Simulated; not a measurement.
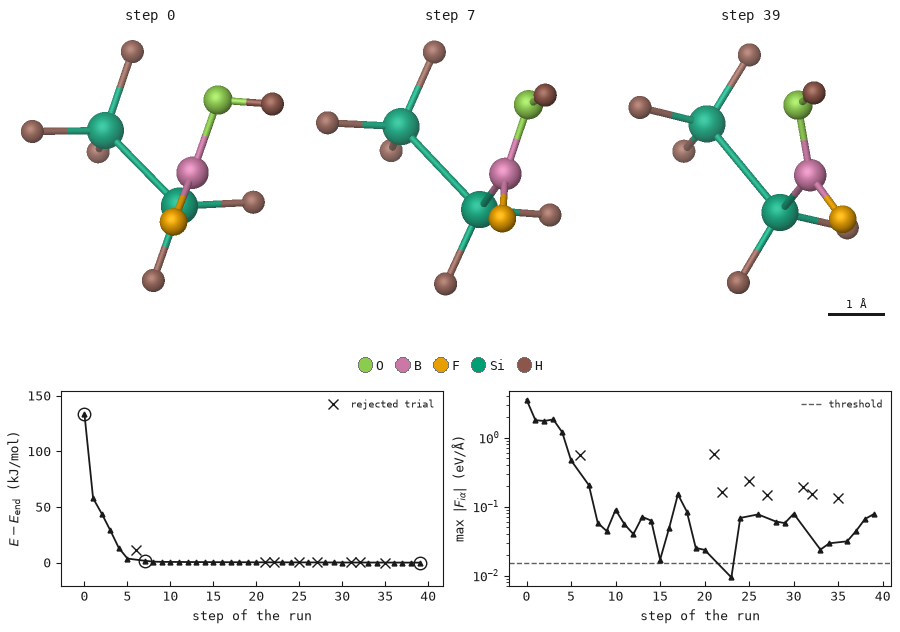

Frames of a relaxation of BSi₂H₆OF, marked on the history of the run. A ball-and-stick model, seen from a free direction.

The run was meant to prepare an end point of a later path (torsion) calculation, from a guessed geometry; whether the relaxed structure still is that end point isn't judged here.

Theory: RHF/def2-SVP. Set-up: no spin polarisation; force threshold 0.015 eV/Å; at most 40 steps.

Describe the path.

The relaxation stopped without meeting its thresholds, so the last structure isn't shown to be converged. It used up its limit of 40 steps. After 31 accepted moves (39 points after the start) the energy has fallen by 133.1 kJ/mol. The largest force component goes from 3.5 to 0.078 eV/Å. The line search rejected the trial steps at points 6, 21, 22, 25, 27, 31, 32, 35 of the run, counted from 0. The forces were under the threshold at step 23 (counted from 0), but the run went on from there. The largest move after the best rigid fit is that of an H atom, 1.34 Å. Largest moves by element: H 1.34 Å, F 1.28 Å, O 0.38 Å, B 0.33 Å, Si 0.17 Å. Near-neighbour distances that change, for instance: Si–Si 2.185 → 2.370 Å, B–F 1.454 → 1.331 Å, B–O 1.421 → 1.340 Å, B–Si 1.978 → 2.053 Å. Bond angles that change, for instance: B–O–H 106.3° → 114.6°, O–B–F 121.3° → 118.0°, B–Si–H 106.1° → 109.3°. Among other motions, groups turn about B–O by about 85°, B–Si by about 50°. The run took 48 s on 2 threads of Arm Neoverse V2, on a shared host, peak memory 0.21 GiB. From step 0 to 7: an H atom moves most (0.87 Å), energy −131.5 kJ/mol. From step 7 to 39: the F atom moves most (0.78 Å), energy −1.69 kJ/mol.
